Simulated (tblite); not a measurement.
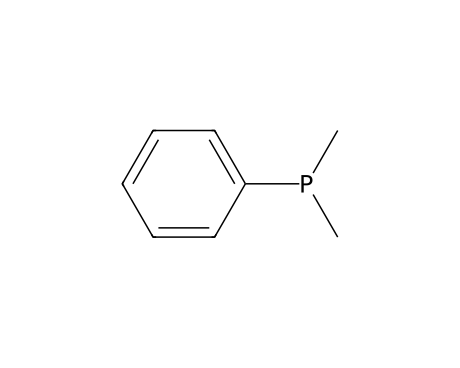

Source: calculation with tblite.

2D structure.

**Give its SMILES.**

CP(C)c1ccccc1

**Give the formula, hydrogens included.**

C8H11P.

**An optimisation with GFN2-xTB gave a structure of which point group?**

C1. Other conformers may differ.

Run time: the GFN2-xTB harmonic vibrations run behind this (20 atoms in its input) took 0.81 s of wall time on one thread of AMD EPYC 7R13, with a peak memory of 0.18 GiB. The host was shared with other jobs.
